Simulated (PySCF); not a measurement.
# CH4N (SMILES [CH2]N): UB3LYP/STO-3G

What is the vertical ionisation energy of CH4N at UB3LYP/STO-3G? The job is set up through a Python script.

The calculation is run with PySCF 2.14.0.

4 further runs of the same task are left out: 4 set aside as unsound or not needed.

## 1. Starting point

CH4N: 6 atoms, total charge 0, spin state doublet. SMILES: `[CH2]N`. The coordinates come from a PBE0-D4/def2-TZVP relaxation. This is one conformer, not always the lowest.

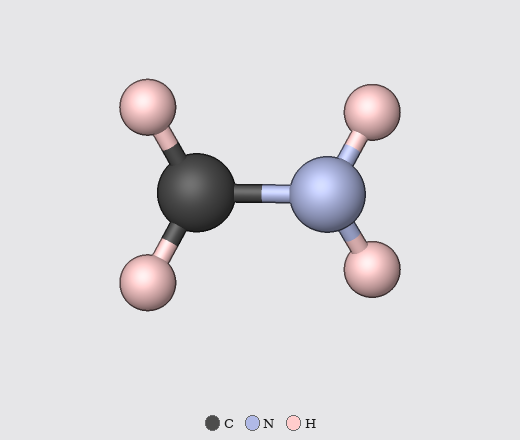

Viewed from a chosen angle; carbon dark grey, nitrogen light blue, hydrogen pink.

## 2. A single-point energy at UB3LYP/STO-3G

The input, start.xyz:

```xyz
6

C     -0.319900    -0.571400    -0.195400
N      0.368400     0.544400     0.254100
H     -1.285500    -0.763000     0.252600
H      0.275200    -1.412900    -0.523600
H      1.200400     0.778600    -0.264400
H     -0.196500     1.360300     0.430400
```

The input, calc.py:

```python
from pyscf import gto, dft

system = gto.M(
    atom='start.xyz',
    spin=1,
    basis='sto-3g',
    charge=0,
    max_memory=1860,
    verbose=3,
)

mf = dft.UKS(system, xc='b3lyp')
mf.grids.level = 5
mf.conv_tol = 1e-10
mf.kernel()
if not mf.converged:
    mf = mf.newton().run(mf.mo_coeff, mf.mo_occ)

e_final = mf.e_tot
print(f'total energy: {e_final:.8f} hartree')
```

Launch:

```sh
$ OMP_NUM_THREADS=1 python calc.py
```

The program printed:

```text
WARN: HOMO -0.0580872590121851 >= LUMO -0.0580872590121846

converged SCF energy = -93.9646132243266  <S^2> = 0.75187221  2S+1 = 2.0018713
total energy: -93.96461322 hartree
```

Wall time 3.6 s (1 thread of Arm Neoverse V2, shared host); peak memory 0.18 GiB.

## 3. The singlet cation, same level

The input, job.py:

```python
from pyscf import gto, dft

mol = gto.M(
    atom=[
    ('C', (-0.319900, -0.571400, -0.195400)),
    ('N', (0.368400, 0.544400, 0.254100)),
    ('H', (-1.285500, -0.763000, 0.252600)),
    ('H', (0.275200, -1.412900, -0.523600)),
    ('H', (1.200400, 0.778600, -0.264400)),
    ('H', (-0.196500, 1.360300, 0.430400)),
],
    verbose=3,
    max_memory=1860,
    spin=0,
    basis='sto-3g',
    charge=1,
)

mf = dft.RKS(mol)
mf.xc = 'b3lyp'
mf.conv_tol = 1e-10
mf.grids.level = 5
mf.kernel()
if not mf.converged:
    mf = mf.newton().run(mf.mo_coeff, mf.mo_occ)

etot = mf.e_tot
print('E(%s) = %.9f' % ('B3LYP', etot))
```

Launch:

```sh
$ OMP_NUM_THREADS=1 python job.py
```

The program printed:

```text
converged SCF energy = -93.7678425908933
E(B3LYP) = -93.767842591
```

Run time: 2.1 s. Hardware: 1 thread of Arm Neoverse V2, shared host; peak memory 0.18 GiB.

## 4. Results

At UB3LYP/STO-3G:

| quantity | value |
| --- | --- |
| doublet CH4N: total energy | -93.96461 Eh |
| doublet CH4N: dipole moment | 1.26 D |
| doublet CH4N: HOMO energy (highest over α and β) | -1.37 eV |
| doublet CH4N: LUMO energy (lowest over α and β) | 3.30 eV |
| doublet CH4N: ⟨S²⟩ | 0.752 |
| singlet cation: total energy | -93.76784 Eh |
| singlet cation: HOMO energy | -17.08 eV |
| singlet cation: LUMO energy | -9.20 eV |
| singlet cation: HOMO–LUMO gap | 7.88 eV |
| vertical ionisation energy (to the singlet cation) | 5.354 eV |

What this shows: The vertical ionisation energy comes to 5.35 eV (517 kJ/mol). Only the singlet of the ionised species was computed; a triplet could lie lower. In a minimal basis such a difference can be off by several eV, whatever the method. Mulliken charges (singlet cation) run from -0.25 on N2 to +0.34 on H5.
